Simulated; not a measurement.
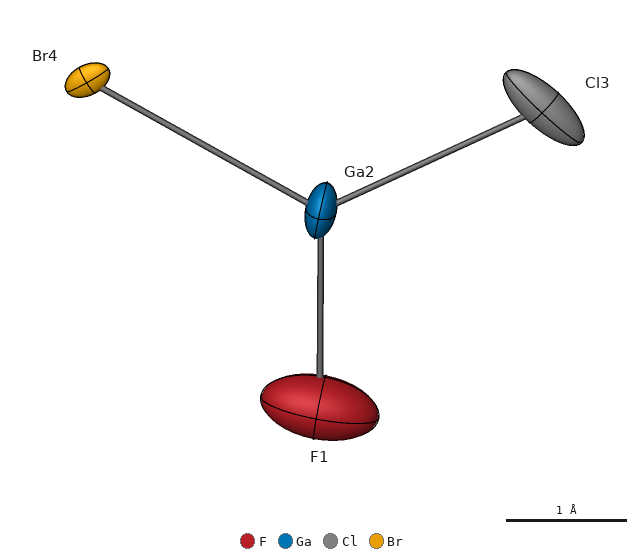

Displacement ellipsoids at the 50 % level, enlarged 3 times, from the internal vibrations of the free molecule (harmonic, no overall translation or rotation; no half-axis is drawn under 0.075 Å). Vibrations computed with RKS PBE0-D4/def2-TZVP. Temperature: 298 K.

Question: Which atom has the largest mean-square displacement?

Answer: F1, with U_eq = 0.0066 Å².

List U_eq and the three principal root-mean-square amplitudes for each kind of atom.

```json
{"atom": "F1", "U_eq (Å²)": "0.0066", "rms amplitudes (Å)": "0.058, 0.069, 0.108"}
{"atom": "Ga2", "U_eq (Å²)": "0.0020", "rms amplitudes (Å)": "0.028, 0.051, 0.053"}
{"atom": "Cl3", "U_eq (Å²)": "0.0038", "rms amplitudes (Å)": "0.032, 0.038, 0.093"}
{"atom": "Br4", "U_eq (Å²)": "0.00096", "rms amplitudes (Å)": "0.014, 0.028, 0.044"}
```

Run time: the PBE0-D4/def2-TZVP vibrational analysis behind this (4 atoms in its input) took 82 s on 2 threads (processor not recorded). The program was a development build.
